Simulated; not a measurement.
**Site preference of a vacancy of Ge in Ge(100) slab, H on both faces (72 atoms)**

Aim: make a vacancy of Ge at several sites of Ge(100) slab, H on both faces (72 atoms), relax each, and compare their energies.

Method: Kohn-Sham DFT, RPBE, PAW (set soft_1), plane waves.

**1. Set-up**

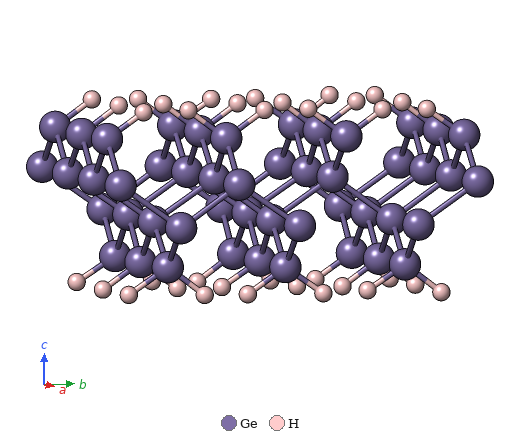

Start, viewed from the side, with the c axis up; germanium purple, hydrogen pink. Some periodic images of atoms are drawn too.

The cell holds 72 atoms: 36 Ge and 36 H. Its edges and angles: a = 12.002 Å, b = 12.002 Å, c = 18.010 Å, α = 90.0°, β = 90.0°, γ = 90.0°. It derives from Ge (diamond-structure). Diamond-structure Ge (a = 5.658 Å), (100) slab of 4 atomic planes, 3 x 3 surface cells, H on the broken bonds of both faces, 12 Å of vacuum; displaced by a Gaussian of 0.02 Å. Regions: slab, 36 atoms (36 Ge); hydrogen, 36 atoms (36 H). Vacuum lies along c.

Limits known from the start: Sampling is at Γ alone, for a cell whose shortest periodic width is 12 Å.

**2. Single point at the start**

The forces at the start show how far the geometry lies from a minimum of this functional.

input.yaml

```yaml
crystal:
  lattice:
    - [12.00243, 0.0, 0.0]
    - [0.0, 12.00243, 0.0]
    - [0.0, 0.0, 18.01019]
  atoms:
    - { symbol: Ge, position: [0.16692, 0.16853, 0.38065] }
    - { symbol: Ge, position: [0.0018, 0.16986, 0.46031] }
    - { symbol: Ge, position: [0.00106, 0.33303, 0.53834] }
    - { symbol: Ge, position: [0.17074, 0.0, 0.61762] }
    - { symbol: Ge, position: [0.16501, 0.49986, 0.38202] }
    - { symbol: Ge, position: [0.00286, 0.50231, 0.46208] }
    - { symbol: Ge, position: [0.00474, 0.66627, 0.53978] }
    - { symbol: Ge, position: [0.16586, 0.33149, 0.61781] }
    - { symbol: Ge, position: [0.16799, 0.83135, 0.38165] }
    - { symbol: Ge, position: [0.99997, 0.83474, 0.4617] }
    - { symbol: Ge, position: [0.00092, 0.0008, 0.5391] }
    - { symbol: Ge, position: [0.17053, 0.66861, 0.61721] }
    - { symbol: Ge, position: [0.50186, 0.16598, 0.38126] }
    - { symbol: Ge, position: [0.33812, 0.16784, 0.46213] }
    - { symbol: Ge, position: [0.33548, 0.33325, 0.53895] }
    - { symbol: Ge, position: [0.50042, 0.00111, 0.61614] }
    - { symbol: Ge, position: [0.50287, 0.49994, 0.38141] }
    - { symbol: Ge, position: [0.33492, 0.50243, 0.46304] }
    - { symbol: Ge, position: [0.33488, 0.66848, 0.53767] }
    - { symbol: Ge, position: [0.49939, 0.33275, 0.61851] }
    - { symbol: Ge, position: [0.50085, 0.83399, 0.38213] }
    - { symbol: Ge, position: [0.33375, 0.83551, 0.46107] }
    - { symbol: Ge, position: [0.334, 0.99975, 0.53852] }
    - { symbol: Ge, position: [0.50286, 0.66472, 0.61808] }
    - { symbol: Ge, position: [0.83466, 0.16928, 0.3833] }
    - { symbol: Ge, position: [0.66976, 0.16611, 0.46086] }
    - { symbol: Ge, position: [0.67015, 0.33562, 0.53816] }
    - { symbol: Ge, position: [0.83169, 0.99971, 0.61832] }
    - { symbol: Ge, position: [0.83725, 0.49799, 0.38117] }
    - { symbol: Ge, position: [0.6675, 0.49706, 0.46095] }
    - { symbol: Ge, position: [0.66782, 0.66702, 0.53878] }
    - { symbol: Ge, position: [0.83543, 0.33274, 0.61741] }
    - { symbol: Ge, position: [0.83452, 0.83348, 0.38332] }
    - { symbol: Ge, position: [0.66953, 0.83287, 0.46036] }
    - { symbol: Ge, position: [0.6694, 0.99849, 0.53873] }
    - { symbol: Ge, position: [0.83506, 0.66925, 0.61819] }
    - { symbol: H, position: [0.1667, 0.06091, 0.33401] }
    - { symbol: H, position: [0.1698, 0.27117, 0.33402] }
    - { symbol: H, position: [0.16671, 0.8957, 0.66871] }
    - { symbol: H, position: [0.16798, 0.10311, 0.66696] }
    - { symbol: H, position: [0.1719, 0.39712, 0.33211] }
    - { symbol: H, position: [0.16713, 0.60335, 0.33278] }
    - { symbol: H, position: [0.16934, 0.43682, 0.66534] }
    - { symbol: H, position: [0.16583, 0.23291, 0.66664] }
    - { symbol: H, position: [0.1687, 0.93712, 0.33388] }
    - { symbol: H, position: [0.16976, 0.72862, 0.33421] }
    - { symbol: H, position: [0.16814, 0.7686, 0.66981] }
    - { symbol: H, position: [0.16984, 0.55995, 0.66593] }
    - { symbol: H, position: [0.50466, 0.26855, 0.33299] }
    - { symbol: H, position: [0.50295, 0.06054, 0.33179] }
    - { symbol: H, position: [0.5037, 0.10466, 0.66748] }
    - { symbol: H, position: [0.50153, 0.89896, 0.66742] }
    - { symbol: H, position: [0.50081, 0.6044, 0.33398] }
    - { symbol: H, position: [0.50438, 0.39354, 0.33395] }
    - { symbol: H, position: [0.49916, 0.23042, 0.66877] }
    - { symbol: H, position: [0.50106, 0.43772, 0.66884] }
    - { symbol: H, position: [0.50036, 0.93549, 0.33407] }
    - { symbol: H, position: [0.49972, 0.73197, 0.33277] }
    - { symbol: H, position: [0.50399, 0.56286, 0.66937] }
    - { symbol: H, position: [0.50214, 0.77024, 0.66998] }
    - { symbol: H, position: [0.83686, 0.27225, 0.33195] }
    - { symbol: H, position: [0.83382, 0.06047, 0.33355] }
    - { symbol: H, position: [0.83378, 0.89482, 0.66665] }
    - { symbol: H, position: [0.83495, 0.10154, 0.66649] }
    - { symbol: H, position: [0.83835, 0.60418, 0.33255] }
    - { symbol: H, position: [0.83372, 0.39363, 0.33218] }
    - { symbol: H, position: [0.83541, 0.4398, 0.66829] }
    - { symbol: H, position: [0.83729, 0.22638, 0.66918] }
    - { symbol: H, position: [0.83645, 0.72824, 0.33715] }
    - { symbol: H, position: [0.83402, 0.93544, 0.33185] }
    - { symbol: H, position: [0.83369, 0.56288, 0.66943] }
    - { symbol: H, position: [0.83465, 0.77053, 0.66685] }
kpoints:
  mp_grid: { grid: [1, 1, 1] }
hamiltonian:
  xc: rpbe
  pseudopotentials: { kind: paw, paw: { folder: soft_1 } }
scf:
  occupations: { method: fixed }
output:
  forces: true
```

Started as:

```console
$ dft run input.yaml --threads 4 --pin off --max-ram 15872MiB --backend cpu --events-out ev --progress --plain --runs-dir out
```

Numbers of over 12 decimals in the logs are rounded to 6 here.

The log of the run:

```text
Engine: dft, aarch64-unknown-linux-gnu
Pseudopotentials: kind: paw
Pseudopotential: Ge, paw, valence charge 14, recommended cutoff 420 eV (normal), soft_1/Ge.paw
Pseudopotential: H, paw, valence charge 1, recommended cutoff 420 eV (normal), soft_1/H.paw
[... 5 lines on functional and potentials left out ...]
Crystal: 72 atoms, lattice volume = 2594.518 Å³
Basis set: ecut = 420 eV, 50653 PW (Γ), exchange–correlation on 162×162×250 points (8 copies of the dense FFT grid, shifted against one another)
Bands: 342, of which v1, the nominal top of the filled ones, is band 270 counted from 1 (269 counted from 0)
Symmetry: 1 space group operations
Space group: P1 (ITA 1), of the structure as read, at distance tolerance 1.4e-4 Å
k-points: 1
[... 6 lines on functional and potentials left out ...]
Initial density: superposition of atomic densities (neutral atoms: chi_scale 0, normalization atom)
Initial wavefunctions: pseudopotential atomic-orbital guess
Functional: x = rpbe, c = pbe(β = 0.066725)
SCF iter   1: F=—  HF=-155393.111008 eV  |F-HF|=—  |Δ(HF+E_count)|=         —  Δρ=4.08e-2  dr2=3.59e1  ethr=3.10e-3  ⟨swp⟩=5.0  Hψ=963  notcnv=0  defer=67
preconditioner: auto → Resta (q_TF=auto, 2.100 Å⁻¹)  ε∞=1.6  [insulator: Δε(μ)=1.657 eV  Ē_g=22.113 eV  n_scr=380 (ndim 8)  ℏωp=16.9 eV  f_vac=0.536  ε∞_Penn≈1.6  vacuum switching on, ρ_ref=3.5e-2 e/Å³]
SCF iter   2: F=—  HF=-155386.302346 eV  |F-HF|=—  |Δ(HF+E_count)|=    6.81e0  Δρ=1.79e-2  dr2=7.88e0  ethr=3.10e-3  ⟨swp⟩=3.0  Hψ=436  notcnv=0  defer=66
SCF iter   3: F=—  HF=-155385.517967 eV  |F-HF|=—  |Δ(HF+E_count)|=   7.84e-1  Δρ=4.97e-3  dr2=2.83e0  ethr=1.46e-3  ⟨swp⟩=4.0  Hψ=382  notcnv=0  defer=69
SCF iter   4: F=—  HF=-155384.911603 eV  |F-HF|=—  |Δ(HF+E_count)|=   6.06e-1  Δρ=1.42e-3  dr2=5.09e-2  ethr=5.24e-4  ⟨swp⟩=3.0  Hψ=425  notcnv=0  defer=67
SCF iter   5: F=—  HF=-155384.936921 eV  |F-HF|=—  |Δ(HF+E_count)|=   2.53e-2  Δρ=5.47e-4  dr2=2.93e-2  ethr=9.43e-6  ⟨swp⟩=5.0  Hψ=639  notcnv=0  defer=70
SCF iter   6: F=—  HF=-155384.937038 eV  |F-HF|=—  |Δ(HF+E_count)|=   1.17e-4  Δρ=2.81e-4  dr2=7.11e-3  ethr=5.43e-6  ⟨swp⟩=4.0  Hψ=334  notcnv=0  defer=70
SCF iter   7: F=—  HF=-155384.937782 eV  |F-HF|=—  |Δ(HF+E_count)|=   7.44e-4  Δρ=1.10e-4  dr2=3.71e-4  ethr=1.32e-6  ⟨swp⟩=2.0  Hψ=331  notcnv=0  defer=70
SCF iter   8: F=—  HF=-155384.938205 eV  |F-HF|=—  |Δ(HF+E_count)|=   4.23e-4  Δρ=3.65e-5  dr2=3.76e-5  ethr=6.88e-8  ⟨swp⟩=2.0  Hψ=367  notcnv=0  defer=70
SCF iter   9: F=—  HF=-155384.938618 eV  |F-HF|=—  |Δ(HF+E_count)|=   4.13e-4  Δρ=1.30e-5  dr2=1.72e-5  ethr=6.97e-9  ⟨swp⟩=3.0  Hψ=433  notcnv=0  defer=65
SCF iter  10: F=—  HF=-155384.938619 eV  |F-HF|=—  |Δ(HF+E_count)|=   4.21e-7  Δρ=4.56e-6  dr2=4.92e-7  ethr=3.19e-9  ⟨swp⟩=2.0  Hψ=367  notcnv=0  defer=65
SCF iter  11: F=—  HF=-155384.938619 eV  |F-HF|=—  |Δ(HF+E_count)|=   4.62e-7  Δρ=1.64e-6  dr2=1.09e-7  ethr=1.85e-11  ⟨swp⟩=5.0  Hψ=1019  notcnv=0
SCF iter  12: F=-155384.938619 eV  HF=-155384.938619 eV  |F-HF|=8.91e-9  |Δ(HF+E_count)|=   4.94e-8  Δρ=7.77e-7  dr2=1.92e-8  ethr=1.85e-11  ⟨swp⟩=5.0  Hψ=943  notcnv=0
SCF 1 converged in 12 iterations: F = -155384.938619 eV  dr2 = 1.92e-8
  greatest PAW one-centre occupation: 0.998 electrons in one spin orbital (limit 2), on the Ge atom at site 7 (counted from 0), in its partial waves of l = 2
SCF converged after 12 iterations
Free energy (F): -155384.938619 eV
Harris-Foulkes:  -155384.938619 eV  (|F-HF|=8.91e-9)
Internal energy: -155384.938619 eV  (E = F + TS)
E sigma→0 (E₀):  -155384.938619 eV
Fermi energy:    -0.465156 eV
--- Per-component energies (eV) ---
  E_band       = -9677.441743
  E_kinetic    = 3837.921078
  E_local      = -326917.347903  (includes V_loc(G=0)·N_el)
  E_nonlocal   = 7876.264966
  E_hartree    = 159405.655922
  E_xc         = -2897.623027
  E_vxc        = -2743.598172  (∫ρ·V_xc dr)
  E_paw        = -72741.594106  (= ΣΔE_a)
  E_vpaw       = -10541.944674  (= ΣTr[D̂ρ^β])
  E_aug_tail   = -0.034610  (compensation charges beyond the density's cutoff)
  E_ewald      = 76058.367597
  E_core_change = -6.548536  (= ΣΔE_core)
  E_smearing   = -0.000000  (= −TS)
  E_closure    = -0.000000  (closes the sum)
  Σ components = -155384.938619   (vs F -155384.938619, Δ=0.00e0)
--- Forces (eV/Å), atoms counted from 1 ---
  atom   1  Ge     0.43833015    -0.70176137     0.89015615
  atom   2  Ge     0.00620005    -0.42973013    -0.17927087
  atom   3  Ge     0.04808220     0.29959339     0.32881966
  atom   4  Ge    -0.50171860    -0.29827292     0.00123019
  atom   5  Ge     0.62834706     0.03253243     0.39790498
  atom   6  Ge    -0.30053894    -0.41893807    -0.33553714
  atom   7  Ge    -0.41075017     0.41870804     0.28013382
  atom   8  Ge     0.26525387     0.76939453    -0.91732960
  atom   9  Ge    -0.18793817     0.58545134     0.66105739
  atom  10  Ge     0.30187431    -0.18239024    -0.25798031
  atom  11  Ge     0.04582872     0.22911006     0.33420246
  atom  12  Ge     0.01520566    -0.62498051     0.27743564
  atom  13  Ge     0.25923025    -0.54333895     0.41855140
  atom  14  Ge    -0.56200551    -0.14126936    -0.68601082
[...]
atom  71  H     -0.00050239     0.69898497    -0.21199935
  atom  72  H      0.02306116     0.19358283     0.43190891
  max |Σ_I F_I| component: 1.37e-5 eV/Å
```

Wall time 22 s (4 threads of Arm Neoverse V2, shared host); peak memory 2.4 GiB.

The r.m.s. force at the start is 0.36 eV/Å.

**3. Relaxation**

The atoms are relaxed in the fixed cell, aiming at the force tolerance of the input.

input.yaml

```yaml
crystal:
  lattice:
    - [12.00243, 0.0, 0.0]
    - [0.0, 12.00243, 0.0]
    - [0.0, 0.0, 18.01019]
  atoms:
    [... the 72 atom lines of step 2 ...]
kpoints:
  mp_grid: { grid: [1, 1, 1] }
hamiltonian:
  xc: rpbe
  pseudopotentials: { kind: paw, paw: { folder: soft_1 } }
scf:
  occupations: { method: fixed }
output:
  forces: true
relax:
  f_tol: 0.05
  max_steps: 120
```

The log of the run:

```text
[...]
Crystal: 72 atoms, lattice volume = 2594.518 Å³
Basis set: ecut = 420 eV, 50653 PW (Γ), exchange–correlation on 162×162×250 points (8 copies of the dense FFT grid, shifted against one another)
Bands: 342, of which v1, the nominal top of the filled ones, is band 270 counted from 1 (269 counted from 0)
Symmetry: 1 space group operations
[...]
k-points: 1
[...]
SCF iter   1: F=—  HF=-155393.111010 eV  |F-HF|=—  |Δ(HF+E_count)|=         —  Δρ=4.08e-2  dr2=3.59e1  ethr=3.10e-3  ⟨swp⟩=5.0  Hψ=963  notcnv=0  defer=67
[...]
SCF iter   9: F=-155384.938606 eV  HF=-155384.938619 eV  |F-HF|=1.26e-5  |Δ(HF+E_count)|=   6.21e-5  Δρ=1.31e-5  dr2=1.82e-5  ethr=6.84e-9  ⟨swp⟩=4.0  Hψ=939  notcnv=0
SCF 1 converged in 9 iterations: F = -155384.938606 eV  dr2 = 1.82e-5
[...]
relax step   1: F+E_penalty+E_count = -155384.93860600 eV  Δ(F+E_penalty+E_count) = +0.000e0 eV  max|allowed force component| = 1.069e0 eV/Å  Δτ_max = 0.0000 Å  (9 SCF iters, dr2 threshold 6.25e-5 eV, accepted)
[...]
relax step   2: F+E_penalty+E_count = -155385.76397811 eV  Δ(F+E_penalty+E_count) = -8.254e-1 eV  max|allowed force component| = 2.959e-1 eV/Å  Δτ_max = 0.1938 Å  (7 SCF iters, dr2 threshold 7.15e-5 eV, accepted)
[...]
relax step   3: F+E_penalty+E_count = -155385.86864742 eV  Δ(F+E_penalty+E_count) = -1.047e-1 eV  max|allowed force component| = 4.221e-2 eV/Å  Δτ_max = 0.1102 Å  (7 SCF iters, dr2 threshold 5.47e-6 eV, accepted)
relax step   4: F+E_penalty+E_count = -155385.86864857 eV  Δ(F+E_penalty+E_count) = -1.156e-6 eV  max|allowed force component| = 4.224e-2 eV/Å  Δτ_max = 0.0000 Å  (5 SCF iters, accepted)
relax step   5: F+E_penalty+E_count = -155385.87348793 eV  Δ(F+E_penalty+E_count) = -4.839e-3 eV  max|allowed force component| = 2.661e-2 eV/Å  Δτ_max = 0.0156 Å  (7 SCF iters, accepted)
relax step   6: F+E_penalty+E_count = -155385.91056170 eV  Δ(F+E_penalty+E_count) = -3.707e-2 eV  max|allowed force component| = 1.559e-1 eV/Å  Δτ_max = 0.1323 Å  (9 SCF iters, accepted)
relax step   7: F+E_penalty+E_count = -155386.02299598 eV  Δ(F+E_penalty+E_count) = -1.124e-1 eV  max|allowed force component| = 4.650e-1 eV/Å  Δτ_max = 0.1950 Å  (8 SCF iters, dr2 threshold 9.64e-6 eV, accepted)
relax step   8: F+E_penalty+E_count = -155386.20959160 eV  Δ(F+E_penalty+E_count) = -1.866e-1 eV  max|allowed force component| = 7.732e-1 eV/Å  Δτ_max = 0.1943 Å  (6 SCF iters, dr2 threshold 1.00e-4 eV, accepted)
relax step   9: F+E_penalty+E_count = -155386.56105010 eV  Δ(F+E_penalty+E_count) = -3.515e-1 eV  max|allowed force component| = 8.583e-1 eV/Å  Δτ_max = 0.1950 Å  (6 SCF iters, dr2 threshold 1.00e-4 eV, accepted)
relax step  10: F+E_penalty+E_count = -155386.91414075 eV  Δ(F+E_penalty+E_count) = -3.531e-1 eV  max|allowed force component| = 6.251e-1 eV/Å  Δτ_max = 0.1908 Å  (7 SCF iters, dr2 threshold 1.00e-4 eV, accepted)
relax step  11: F+E_penalty+E_count = -155387.16905387 eV  Δ(F+E_penalty+E_count) = -2.549e-1 eV  max|allowed force component| = 3.116e-1 eV/Å  Δτ_max = 0.1957 Å  (7 SCF iters, dr2 threshold 1.00e-4 eV, accepted)
relax step  12: F+E_penalty+E_count = -155387.27474559 eV  Δ(F+E_penalty+E_count) = -1.057e-1 eV  max|allowed force component| = 3.370e-1 eV/Å  Δτ_max = 0.1950 Å  (7 SCF iters, dr2 threshold 2.41e-5 eV, accepted)
relax step  13: F+E_penalty+E_count = -155387.55543982 eV  Δ(F+E_penalty+E_count) = -2.807e-1 eV  max|allowed force component| = 1.531e-1 eV/Å  Δτ_max = 0.2000 Å  (7 SCF iters, dr2 threshold 2.82e-5 eV, accepted)
relax step  14: F+E_penalty+E_count = -155387.73978544 eV  Δ(F+E_penalty+E_count) = -1.843e-1 eV  max|allowed force component| = 2.390e-1 eV/Å  Δτ_max = 0.1967 Å  (8 SCF iters, dr2 threshold 4.84e-6 eV, accepted)
relax step  15: F+E_penalty+E_count = -155387.80925674 eV  Δ(F+E_penalty+E_count) = -6.947e-2 eV  max|allowed force component| = 3.691e-1 eV/Å  Δτ_max = 0.1949 Å  (8 SCF iters, dr2 threshold 1.18e-5 eV, accepted)
relax step  16: F+E_penalty+E_count = -155387.85891626 eV  Δ(F+E_penalty+E_count) = -4.966e-2 eV  max|allowed force component| = 2.879e-1 eV/Å  Δτ_max = 0.1168 Å  (6 SCF iters, dr2 threshold 1.00e-4 eV, accepted)
relax step  17: F+E_penalty+E_count = -155387.94790163 eV  Δ(F+E_penalty+E_count) = -8.899e-2 eV  max|allowed force component| = 5.081e-2 eV/Å  Δτ_max = 0.2000 Å  (7 SCF iters, dr2 threshold 5.05e-5 eV, accepted)
relax step  18: F+E_penalty+E_count = -155387.98428667 eV  Δ(F+E_penalty+E_count) = -3.639e-2 eV  max|allowed force component| = 1.640e-1 eV/Å  Δτ_max = 0.1949 Å  (10 SCF iters, accepted)
relax step  19: F+E_penalty+E_count = -155387.99399236 eV  Δ(F+E_penalty+E_count) = -9.706e-3 eV  max|allowed force component| = 2.456e-1 eV/Å  Δτ_max = 0.1646 Å  (10 SCF iters, accepted)
relax step  20: F+E_penalty+E_count = -155388.00936874 eV  Δ(F+E_penalty+E_count) = -1.538e-2 eV  max|allowed force component| = 1.882e-1 eV/Å  Δτ_max = 0.0329 Å  (5 SCF iters, dr2 threshold 6.03e-5 eV, accepted)
relax step  21: F+E_penalty+E_count = -155388.02572989 eV  Δ(F+E_penalty+E_count) = -1.636e-2 eV  max|allowed force component| = 1.406e-2 eV/Å  Δτ_max = 0.0733 Å  (6 SCF iters, dr2 threshold 2.08e-5 eV, accepted)
relax step  22: F+E_penalty+E_count = -155388.02573279 eV  Δ(F+E_penalty+E_count) = -2.896e-6 eV  max|allowed force component| = 1.395e-2 eV/Å  Δτ_max = 0.0000 Å  (5 SCF iters, accepted)
relax step  23: F+E_penalty+E_count = -155388.03219122 eV  Δ(F+E_penalty+E_count) = -6.458e-3 eV  max|allowed force component| = 5.655e-2 eV/Å  Δτ_max = 0.1306 Å  (9 SCF iters, accepted)
relax step  24: F+E_penalty+E_count = -155388.03343471 eV  Δ(F+E_penalty+E_count) = -1.243e-3 eV  max|allowed force component| = 7.930e-2 eV/Å  Δτ_max = 0.0831 Å  (7 SCF iters, dr2 threshold 3.15e-6 eV, accepted)
relax step  25: F+E_penalty+E_count = -155388.03575409 eV  Δ(F+E_penalty+E_count) = -2.319e-3 eV  max|allowed force component| = 5.346e-2 eV/Å  Δτ_max = 0.0182 Å  (5 SCF iters, dr2 threshold 6.29e-6 eV, accepted)
[...]
relax step  26: F+E_penalty+E_count = -155388.03725556 eV  Δ(F+E_penalty+E_count) = -1.501e-3 eV  max|allowed force component| = 4.047e-3 eV/Å  Δτ_max = 0.0375 Å  (8 SCF iters, accepted)
SCF converged after 8 iterations
Free energy (F): -155388.037256 eV
[...]
Internal energy: -155388.037256 eV  (E = F + TS)
E sigma→0 (E₀):  -155388.037256 eV
Fermi energy:    -0.696230 eV
[...]
--- Forces (eV/Å), atoms counted from 1 ---
  atom   1  Ge    -0.00038580    -0.00002818     0.00007875
  atom   2  Ge    -0.00045935    -0.00080121     0.00225136
  atom   3  Ge     0.00144303    -0.00013259    -0.00017343
  atom   4  Ge     0.00017219     0.00030146    -0.00036767
  atom   5  Ge     0.00047542    -0.00028126     0.00132091
  atom   6  Ge    -0.00170700    -0.00123424    -0.00008070
  atom   7  Ge     0.00002585     0.00032060     0.00082713
  atom   8  Ge    -0.00038636     0.00026935    -0.00086393
  atom   9  Ge    -0.00021326     0.00109184    -0.00005444
  atom  10  Ge    -0.00126412    -0.00021225     0.00014018
  atom  11  Ge    -0.00145301    -0.00053571     0.00004090
  atom  12  Ge    -0.00019796    -0.00017972    -0.00077287
  atom  13  Ge    -0.00042892    -0.00195453    -0.00034536
  atom  14  Ge     0.00126624     0.00015852     0.00026594
[...]
atom  71  H      0.00042954     0.00006911    -0.00089298
  atom  72  H     -0.00039906     0.00018615    -0.00054443
  max |Σ_I F_I| component: 4.44e-5 eV/Å
--- Relaxed structure (26 steps of the walk, 26 accepted, 0 SCFs on fresh bases) ---
  F+E_penalty+E_count = -155388.03725556 eV   max|allowed force component| = 4.047e-3 eV/Å
  atoms:
    - { symbol: Ge, position: [0.166719, 0.182015, 0.389876] }
    - { symbol: Ge, position: [-0.00752972, 0.218424, 0.459409] }
    - { symbol: Ge, position: [-0.00850078, 0.384906, 0.541132] }
    - { symbol: Ge, position: [0.168324, 0.015334, 0.610721] }
[...]
- { symbol: H, position: [0.791645, 0.741506, 0.678820] }
```

Wall time 5.7 min (4 threads); peak memory 2.5 GiB; 22 min of CPU time.

The relaxation converged after 26 steps, 3.10 eV below its start, with a largest force component of 0.0040 eV/Å.

(Part 1 of 3 ends here.)

[Logs are printed without paths, hosts, clocks, repeated set-up lines and the standing remarks that a program may print on its own settings, such as how far it seeks lower states.]

[Hosts, paths, dates, database ids (printed as entryN), source tags and the programs' standing remarks are cut or masked in the printed files.]
